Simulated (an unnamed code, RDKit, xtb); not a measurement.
# Solving SnSiH4ClO, step by step

Task: start from the formula SnSiH4ClO (odd number of electrons), draw up candidate structures, narrow them down in stages, and characterise the one that lies lowest at 298.15 K.

The funnel: GFN2-xTB relaxations, single points with a density functional, relaxations at PBE0-D3(BJ)/def2-SVP, harmonic vibrations, and a last energy at a higher level. All values are calculated.

5 further runs of the same task are left out: 5 set aside as unsound or not needed.

### 1 Possible bonding patterns

All bonding patterns within simple valence rules are listed by program: one Lewis structure each, at most two rings and one unusual centre or charged pair. O–O, O–halogen and N–halogen bonds and N–N–N chains are not drawn. That gives 22 candidates.

c029 Cl[SiH][O][SnH3]; c088 Cl[SiH][OH+][SnH2-]; c112 O[Si](Cl)[SnH3]; c137 [SiH2][OH+][SnH-][Cl]; c165 O[SiH2][SnH][Cl]; c248 [OH2+][SnH-][SiH]Cl; c253 [OH][SnH][SiH2]Cl; c341 [OH2+][SiH-][SnH][Cl]; c398 [O][Sn@H]([SiH3])[Cl]; c407 [OH][SnH2][SiH]Cl; c465 [OH][Sn]([SiH3])[Cl]; c484 O[SiH][SnH2][Cl]; c490 [OH][Sn@H]([SiH2])[Cl]; c603 O[Si@H](Cl)[SnH2]; c647 [OH2+][Si-](Cl)[SnH2]; c693 [OH2+][Sn-]([SiH2])[Cl]; c697 [SiH3][O][SnH][Cl]; c785 [SiH2][O][SnH2][Cl]; c816 [O][Si@H](Cl)[SnH3]; c871 [O][SnH2][SiH2]Cl; c916 [O][SiH2][SnH2][Cl]; c977 Cl[SiH2][O][SnH2].

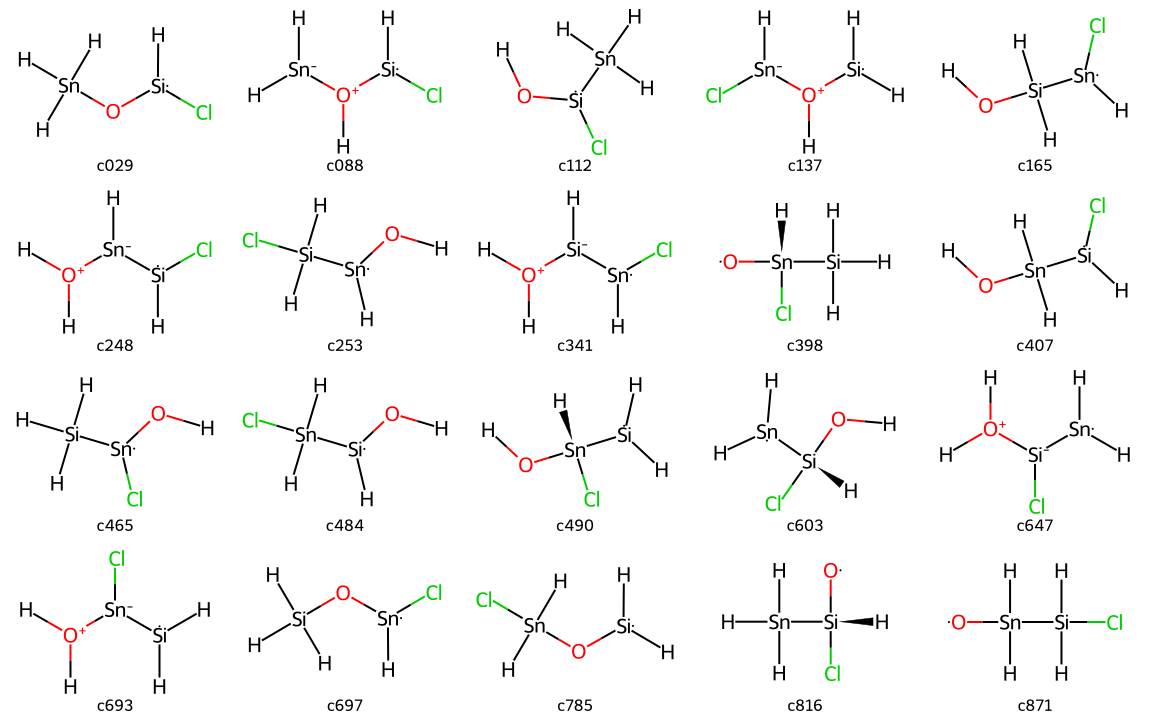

Structural formulas of the candidates (the first 20).

Candidates are built by distance geometry, with a force field where one applies, in up to four conformers (letters a to d). 15 starts with atoms placed at random are added, to find patterns that the rules miss.

### 2 Cheap relaxation of all starts

All 76 starts are relaxed the same way. One of them, c893 (atoms placed at random), in full:

File start.xyz:

```xyz
8
c893
Cl     0.232250     1.553650    -1.315140
O      0.677670     0.813310     0.491840
Si    -1.399320    -1.105650    -0.561480
Sn    -0.799740    -0.254910     2.189720
H     -0.576610    -1.680590     1.217400
H     -1.239570     0.205040    -0.529340
H      0.266840    -0.322240    -0.666750
H      0.978420     1.214670     1.711190
```

Launch:

```console
$ xtb start.xyz --gfn 2 --opt --uhf 1
```

Standard output, shortened:

```text
* xtb version 6.7.1
[...]
          :  # basis functions                  38          :
[...]
          :  # electrons                        25          :
[...]
          :  Hamiltonian                  GFN2-xTB          :
[...]
          :  net charge                          0          :
          :  unpaired electrons                  1          :
[...]
   *** convergence criteria satisfied after 22 iterations ***
[...]
   *** GEOMETRY OPTIMIZATION CONVERGED AFTER 100 ITERATIONS ***
[...]
   *** convergence criteria satisfied after 3 iterations ***
[...]
         ::                     SUMMARY                     ::
         :::::::::::::::::::::::::::::::::::::::::::::::::::::
         :: total energy             -14.578011855449 Eh    ::
         :: gradient norm              0.000963093533 Eh/a0 ::
         :: HOMO-LUMO gap              3.591602025183 eV    ::
         ::.................................................::
         :: SCC energy               -14.630713786485 Eh    ::
         :: -> isotropic ES            0.040081539996 Eh    ::
         :: -> anisotropic ES          0.005038593766 Eh    ::
         :: -> anisotropic XC         -0.001738968149 Eh    ::
         :: -> dispersion             -0.005998485083 Eh    ::
         :: repulsion energy           0.052701931036 Eh    ::
         :: add. restraining           0.000000000000 Eh    ::
         :: total charge              -0.000000000000 e     ::
         :::::::::::::::::::::::::::::::::::::::::::::::::::::
[...]
        13        1.0000           -0.3434992              -9.3471 (HOMO)
        14                         -0.2115102              -5.7555 (LUMO)
[...]
          | TOTAL ENERGY              -14.578011855449 Eh   |
          | GRADIENT NORM               0.000963093533 Eh/α |
          | HOMO-LUMO GAP               3.591602025183 eV   |
           -------------------------------------------------
[...]
```

### 3 What the search left

76 of the 76 relaxations converged; 18 ended on a minimum already found. 58 distinct structures remain, the lowest 22 here:

```tsv
label	start	SMILES after	spin	energy (kcal/mol)	note
c697c	drawn	[H].[SiH3][O][Sn][Cl]	doublet	0.0	loosely bound
c697b	drawn	[SiH3][O][SnH][Cl]	doublet	0.6	
c165c	drawn	O[SiH2][SnH][Cl]	doublet	4.0	
c165a	drawn	O[SiH2][SnH][Cl]	doublet	4.7	
c137b	drawn	O[SiH2][SnH][Cl]	doublet	5.2	bonds changed
c165b	drawn	O[SiH2][SnH][Cl]	doublet	5.2	
c893	random	O[SiH2][SnH][Cl]	doublet	5.2	
c117	random	[H][H].[SiH2][O][Sn][Cl] ‡	doublet	8.1	fell apart
c916a	drawn	[Cl][SnH2].[O][SiH2] ‡	doublet	8.9	loosely bound
c916b	drawn	[Cl][SnH2].[O][SiH2] ‡	doublet	8.9	loosely bound
c785b	drawn	[Cl][SnH2].[O][SiH2] ‡	doublet	9.0	loosely bound
c785a	drawn	[Cl][SnH2].[O][SiH2] ‡	doublet	9.7	fell apart
c977c	drawn	Cl[SiH2][O][SnH2]	doublet	9.9	
c977a	drawn	Cl[SiH2][O][SnH2]	doublet	10.0	
c977b	drawn	Cl[SiH2][O][SnH2]	doublet	10.1	
c528	random	O[SiH2].[Cl][SnH]	doublet	12.8	loosely bound
c137d	drawn	O[SiH2].[Cl][SnH]	doublet	12.8	loosely bound
c137a	drawn	O[SiH2].[Cl][SnH]	doublet	13.0	loosely bound
c243	random	O[SiH2].[Cl][SnH]	doublet	16.8	fell apart
c416	random	O[SiH2].[Cl][SnH]	doublet	17.2	fell apart
c465a	drawn and random	[OH][Sn]([SiH3])[Cl]	doublet	18.3	
c667	random	[OH][Sn]([SiH3])[Cl]	doublet	18.4
```

‡ marks the bonded skeleton alone, with all bonds drawn single: no Lewis structure was assigned that passes a check against the bond lengths.

GFN2-xTB has no spin polarisation, so it can't rank spin states and is rough for open shells.

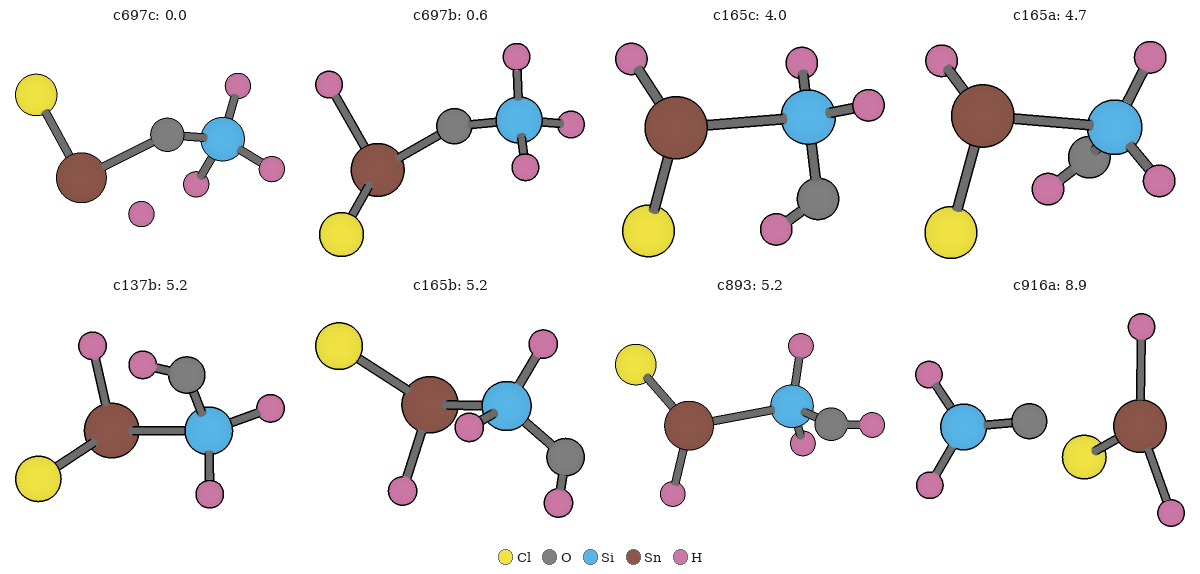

The 8 lowest minima that did not fall apart, with their GFN2-xTB energies in kcal/mol.

### 4 Screening with a density functional

A choice of the minima (the low ones first, few conformers of a pattern, up to a cap) and the lowest that fell apart get a single point at r2SCAN-D4/def2-SVP on the tight-binding geometry, and one at HF/STO-3G for comparison. Within 30 kcal/mol but not screened, among others: c137b, c165b, c893, c785b, c977b, c137a, c484a, c263. The first, c697c:

File input.yaml:

```yaml
crystal:
  periodic: [false, false, false]
  atoms:
    - {symbol: Cl, position_ang: [1.705766, 2.225756, -1.708825]}
    - {symbol: O, position_ang: [0.639001, 2.425106, 1.617101]}
    - {symbol: Si, position_ang: [0.797928, 1.130472, 2.481329]}
    - {symbol: Sn, position_ang: [-0.290542, 2.333438, -0.461362]}
    - {symbol: H, position_ang: [2.155857, 0.608131, 2.587707]}
    - {symbol: H, position_ang: [0.052863, 1.179332, 3.737537]}
    - {symbol: H, position_ang: [-0.008374, 0.109992, 1.504542]}
    - {symbol: H, position_ang: [-0.685032, 0.180198, 0.231397]}
basis:
  gaussian: {orbitals: def2-SVP}
magnetization: {spin_polarized: true, initial_magnetization: 1}
hamiltonian: {xc: r2scan, dispersion: d4}
scf: {lower_state_search: off}
output: {orbitals: {seedname: orbitals}}
```

Launch:

```console
$ dft run input.yaml --threads 2 --pin off --max-ram 4350MiB --events-out events.jsonl --progress --plain --runs-dir runs
```

Standard output, shortened:

```text
Warning: RAYON_NUM_THREADS=2 ignored (pool sized by the plan → 2); use --threads N
Functional definition: r2SCAN
  name "r2SCAN"
[...]
1057 factors; their error is unknown
[...]
mean field -28335.70872696 eV, -1041.3180890827 hartree, gradient 6.6e-6 eV, S^2 0.766293; 0 other end points of the search recorded, 0 dependent functions left out
reference -28335.70874012 eV, -1041.3180895661 hartree; 33, 32 occupied and 63, 64 virtual orbitals, 1057 factors
Total energy: -28335.76640943 eV, -1041.3202088743 hartree
Checks for a lower state left out: stability, starts, cluster_reference, orbital_swaps, neighbouring_geometries, increment
```

It took 2.6 s on 2 threads of Intel Xeon Platinum 8375C at 2.90GHz (Ice Lake), shared host; peak memory 0.15 GiB.

Relative energies in kcal/mol, each column from its lowest structure that stays in one piece:

```tsv
label	SMILES	spin	GFN2-xTB	HF/STO-3G	r2SCAN-D4/def2-SVP
c165c	O[SiH2][SnH][Cl]	doublet	4.0	5.3	0.0
c165a	O[SiH2][SnH][Cl]	doublet	4.7	6.3	0.1
c088b	O[Si@H](Cl)[SnH2]	doublet	19.2	1.1	1.7
c603b	O[Si@H](Cl)[SnH2]	doublet	18.7	0.0	2.0
c465a	[OH][Sn]([SiH3])[Cl]	doublet	18.3	6.1	6.0
c667	[OH][Sn]([SiH3])[Cl]	doublet	18.4	5.8	6.4
c697b	[SiH3][O][SnH][Cl]	doublet	0.6	30.1	7.7
c137d	O[SiH2].[Cl][SnH]	doublet	12.8	29.5	14.2
c528	O[SiH2].[Cl][SnH]	doublet	12.8	29.5	14.2
c117	[H][H].[SiH2][O][Sn][Cl] ‡	doublet	8.1	68.0	18.0
c697c	[H].[SiH3][O][Sn][Cl]	doublet	0.0	78.7	20.4
c088c	O[SiH]Cl.[SnH2]	doublet	29.0	61.9	26.4
c790	[OH][SiH][Cl][SnH2] ‡	doublet	23.3	68.2	26.6
c977a	Cl[SiH2][O][SnH2]	doublet	10.0	92.1	31.0
c977c	Cl[SiH2][O][SnH2]	doublet	9.9	93.1	31.2
c916b	[Cl][SnH2].[O][SiH2] ‡	doublet	8.9	142.4	67.7
c916a	[Cl][SnH2].[O][SiH2] ‡	doublet	8.9	142.6	68.1
```

‡ marks the bonded skeleton alone, with all bonds drawn single: no Lewis structure was assigned that passes a check against the bond lengths.

Measured from c165c, GFN2-xTB misplaces c916a by 63 kcal/mol against r2SCAN-D4/def2-SVP, so minima dropped on its energies alone could hide the lowest isomer.

### 5 Patterns that tight binding lost

Some ordinary bonding patterns rearranged or fell apart under GFN2-xTB. Their starts are relaxed at r2SCAN-D4/def2-SVP instead (label ending in r). The first, c029ar:

File input.yaml:

```yaml
crystal:
  periodic: [false, false, false]
  atoms:
    - symbol: Cl
      position_ang: [1.765788, 3.023428, 3.222419]
    - symbol: O
      position_ang: [1.336698, 1.633042, 0.515525]
    - symbol: Si
      position_ang: [1.988936, 1.282879, 2.011760]
    - symbol: Sn
      position_ang: [-0.583077, 1.059824, 0.589109]
    - symbol: H
      position_ang: [3.388973, 0.994907, 1.875021]
    - symbol: H
      position_ang: [-0.653226, -0.627717, 0.957985]
    - symbol: H
      position_ang: [-1.364178, 1.918621, 1.874834]
    - symbol: H
      position_ang: [-1.364978, 1.358271, -0.913366]
basis:
  gaussian: {orbitals: def2-SVP}
output: {orbitals: {seedname: orbitals}}
magnetization: {spin_polarized: true, initial_magnetization: 1}
relax: {f_tol: 0.01}
hamiltonian: {xc: r2scan, dispersion: d4}
```

Launch:

```console
$ dft run input.yaml --threads 2 --pin off --max-ram 4350MiB --events-out events.jsonl --progress --plain --runs-dir runs
```

Standard output, shortened:

```text
Warning: RAYON_NUM_THREADS=2 ignored (pool sized by the plan → 2); use --threads N
[...]
[... 2 set-up lines as earlier in the session ...]
[...]
1057 factors; their error is unknown
[...]
mean field -28335.93711880 eV, -1041.3264823279 hartree, gradient 4.6e-5 eV, S^2 0.752935; 0 other end points of the search recorded, 0 dependent functions left out
[...]
reference -28335.93713227 eV, -1041.3264828230 hartree; 33, 32 occupied and 63, 64 virtual orbitals, 1057 factors
[...]
Atom 3 at    -0.707625     1.104650     0.638561 Å, force     0.000338    -0.002148     0.001038 eV/Å
Atom 4 at     3.483682     2.213094     1.582786 Å, force    -0.001949    -0.001141     0.000757 eV/Å
Atom 5 at    -1.085492    -0.240620     1.620576 Å, force     0.000274    -0.000420     0.001053 eV/Å
Atom 6 at    -1.293635     2.586648     1.247787 Å, force    -0.000257    -0.000162    -0.001693 eV/Å
Atom 7 at    -1.069699     0.854818    -1.009531 Å, force     0.000554     0.002671     0.000556 eV/Å
Dipole moment:    -0.381683    -0.102426    -0.260824 e Å
```

It took 2.4 min on 2 threads of Intel Xeon Platinum 8375C at 2.90GHz (Ice Lake), shared host; peak memory 0.26 GiB.

Energies at r2SCAN-D4/def2-SVP after that relaxation, from the lowest structure of the screen (which was not relaxed at this level):

```tsv
label	SMILES	spin	energy (kcal/mol)
c029ar	Cl[SiH][O][SnH3]	doublet	6.6
c407ar	[OH][SnH2][SiH]Cl	doublet	26.3
c484ar	O[SiH][SnH2][Cl]	doublet	10.1
c490ar	[OH][Sn@H]([SiH2])[Cl]	doublet	21.7
c785ar	[SiH2][O][SnH2][Cl]	doublet	11.7
```

### 6 Third filter: density-functional geometries

6 candidates are relaxed at PBE0-D3(BJ)/def2-SVP (chosen among the lowest in one piece). The first, c165c:

File input.yaml:

```yaml
crystal:
  periodic: [false, false, false]
  atoms:
    - {symbol: Cl, position_ang: [-1.705889, 0.378537, -0.226604]}
    - {symbol: O, position_ang: [-0.403178, 3.206330, -0.947171]}
    - {symbol: Si, position_ang: [0.942967, 2.793401, -0.179713]}
    - {symbol: Sn, position_ang: [0.666169, 0.025398, -0.006158]}
    - {symbol: H, position_ang: [-1.204419, 2.678745, -0.866343]}
    - {symbol: H, position_ang: [2.038511, 3.139319, -1.080932]}
    - {symbol: H, position_ang: [1.031155, 3.366307, 1.159718]}
    - {symbol: H, position_ang: [0.683908, 0.051770, 1.839444]}
basis:
  gaussian: {orbitals: def2-SVP}
relax: {f_tol: 0.003}
magnetization: {spin_polarized: true, initial_magnetization: 1}
hamiltonian: {xc: pbe0, dispersion: d3bj}
```

Launch:

```console
$ dft run input.yaml --threads 2 --pin off --max-ram 4350MiB --events-out events.jsonl --progress --plain --runs-dir runs
```

Standard output, shortened:

```text
Warning: RAYON_NUM_THREADS=2 ignored (pool sized by the plan → 2); use --threads N
[...]
Functional definition: PBE0
  name "PBE0"
[...]
1073 factors; integrals over basis functions are off by at most 5.3e-4 eV
[...]
mean field -28327.34216221 eV, -1041.0106234991 hartree, gradient 6.5e-5 eV, S^2 0.757462; 0 other end points of the search recorded, 0 dependent functions left out
[...]
Atom 3 at     0.622686     0.249447     0.154729 Å, force     0.000199     0.000747    -0.000320 eV/Å
Atom 4 at    -1.187073     2.633875    -0.936624 Å, force    -0.000088    -0.000067    -0.000054 eV/Å
Atom 5 at     2.140920     3.154770    -1.004293 Å, force    -0.000048     0.000203    -0.000236 eV/Å
Atom 6 at     0.983657     3.500866     1.113756 Å, force    -0.000131     0.000338     0.000172 eV/Å
Atom 7 at     0.773382    -0.383834     1.766949 Å, force     0.000008    -0.000284     0.000095 eV/Å
Dipole moment:     0.533108    -0.110031     0.129068 e Å
```

It took 46 s on 2 threads of Intel Xeon Platinum 8375C at 2.90GHz (Ice Lake), shared host; peak memory 0.33 GiB.

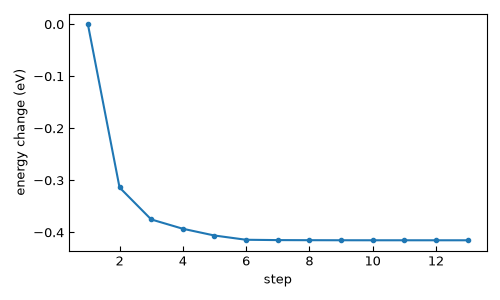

Energy along the run, all evaluated steps.

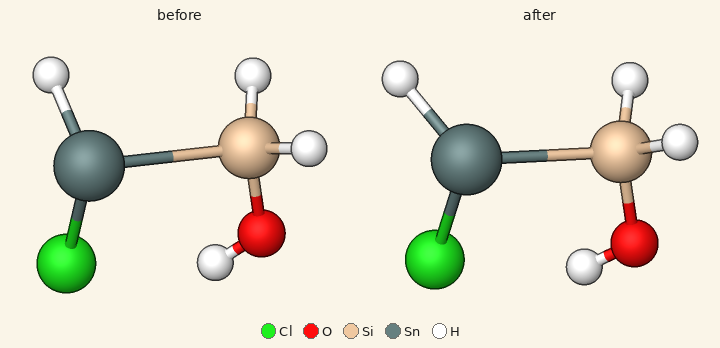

Before and after, at one scale.

After the run. Bond lengths: O2–Si3 1.656 Å, Cl1–Sn4 2.420 Å, Si3–Sn4 2.622 Å, O2–H5 0.971 Å, Si3–H6 1.487 Å, Si3–H7 1.497 Å, Sn4–H8 1.739 Å. Angles: O2–Si3–Sn4 102.3°, Cl1–Sn4–Si3 91.1°, O2–Si3–H6 109.5°, O2–Si3–H7 114.1°, Sn4–Si3–H6 112.6°, Sn4–Si3–H7 108.6°, Si3–O2–H5 113.9°, Cl1–Sn4–H8 101.7°, Si3–Sn4–H8 118.8°, H6–Si3–H7 109.6°.

[end of part 1 of 3]
